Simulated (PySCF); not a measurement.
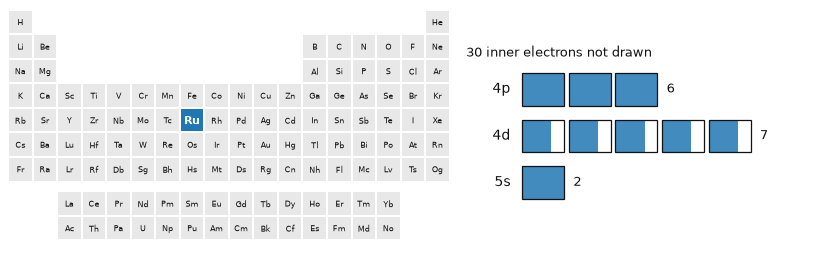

Figure 1. Left, the place of ruthenium in the periodic table; right, the outer shells of the nominal configuration: a box for each of the 2l + 1 orbitals, shaded by the share of the shell that is filled, with the electron count at the right.

Run report: Ru⁻, atomic calculation

- system: Ru⁻, configuration 1s2 2s2 2p6 3s2 3p6 3d10 4s2 4p6 4d7 5s2, multiplicity 4.
- method: unrestricted HF, ANO-RCC-VTZP, spin-free X2C-1e, Gaussian nucleus (PySCF)

### The input
```python
from pyscf import gto, scf, dft, mp, cc
import basis_set_exchange as bse
mol = gto.M(atom="Ru 0 0 0", charge=-1, spin=3, symmetry="D2h",
            basis=gto.basis.parse(bse.get_basis("ANO-RCC-VTZP", elements=["Ru"], fmt="nwchem")),
            nucmod="G")
mf = scf.UHF(mol).sfx2c1e()
mf.irrep_nelec = {'Ag': (9, 8), 'B1g': (2, 2), 'B2g': (2, 1), 'B3g': (2, 1), 'B1u': (3, 3), 'B2u': (3, 3), 'B3u': (3, 3)}
mf.kernel()
```

The script is an equivalent of what the driver set up; the driver started from orbitals of its own, so the log can be shorter than this script's would be, and it computed the properties (radii, ⟨L²⟩, response) afterwards. It held the occupations shell by shell, which the script's counts by irreducible representation don't always enforce.

### The program's output (extracts)
```
damping factor = 0
level_shift factor = 0
DIIS = <class 'pyscf.scf.diis.CDIIS'>
diis_start_cycle = 1
diis_space = 10
diis_damp = 0
SCF conv_tol = 1e-09
SCF conv_tol_grad = None
number electrons alpha = 24  beta = 21
cycle= 1 E= -4527.84342629376  delta_E= -0.00715  |g|= 0.0347  |ddm|= 0.0542
cycle= 2 E= -4527.84378339275  delta_E= -0.000357  |g|= 0.00905  |ddm|= 0.0133
cycle= 3 E= -4527.84382065618  delta_E= -3.73e-05  |g|= 0.00268  |ddm|= 0.00712
cycle= 4 E= -4527.84382439095  delta_E= -3.73e-06  |g|= 0.00114  |ddm|= 0.00204
cycle= 5 E= -4527.84382651035  delta_E= -2.12e-06  |g|= 0.000161  |ddm|= 0.00294
cycle= 6 E= -4527.84382657313  delta_E= -6.28e-08  |g|= 5.87e-05  |ddm|= 0.000532
cycle= 7 E= -4527.84382658783  delta_E= -1.47e-08  |g|= 2.31e-05  |ddm|= 0.000307
cycle= 8 E= -4527.84382659172  delta_E= -3.89e-09  |g|= 7.19e-06  |ddm|= 0.000202
cycle= 9 E= -4527.84382659215  delta_E= -4.36e-10  |g|= 1.07e-06  |ddm|= 8.4e-05
converged SCF energy = -4527.84382659215  <S^2> = 3.8024253  2S+1 = 4.0261273
```

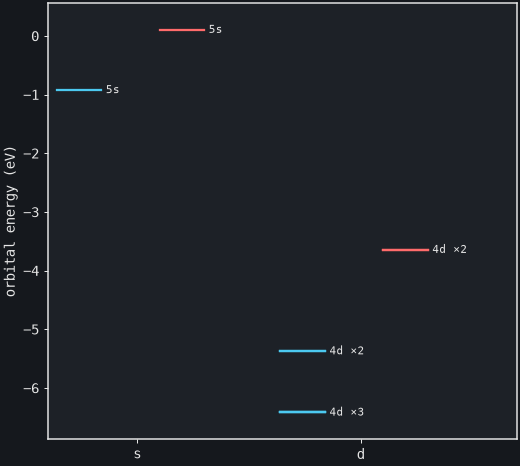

Figure 2. Orbital energies of the mean field, from the top down to −6.42 eV, by angular momentum, α spin at the left of each column and β at the right; ×n counts the orbitals under one label. The highest filled orbital is 5s β at 0.0988 eV, the lowest empty one p α at 6.87 eV. A filled level above zero isn't a property of the atom (see the remarks).

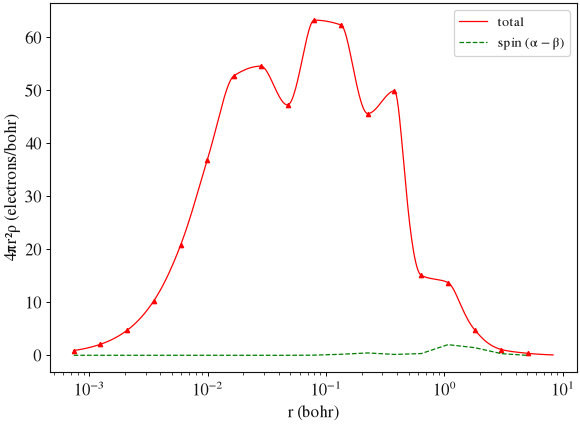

Figure 3. Spherically averaged radial density 4πr²ρ of the mean field and its spin part; markers are the stored points, which are sparse, and the line is a monotone interpolation between them. The largest stored value is 63.3 electrons/bohr at r = 0.080 bohr. Root-mean-square radii of the shells: 3s 0.428, 3p 0.432, 4s 1.09, 4p 1.22, 4d 1.85, 5s 4.93 bohr. That of 5s is set by the basis, since the level lies above zero.

### Key numbers

| quantity | value |
| --- | --- |
| outcome | converged; a filled orbital lies above zero |
| total energy | −4527.8438 hartree |
| ⟨S²⟩ | 3.802 |
| ⟨L²⟩ | 12.06 |
| SCF iterations | 9 |
| hardware | 1 CPU thread, shared host |
| CPU time | 0.77 s (integrals apart) |

### Remarks

The highest filled orbital (5s, 0.0988 eV) lies above zero. Hartree–Fock in this basis doesn't bind the extra electron, and only the finite basis holds it. Radii and densities are those of the two-component orbitals, without the picture-change correction, so the innermost s shells come out slightly too small (about 1 % for 1s near Z = 40, more for heavier atoms).
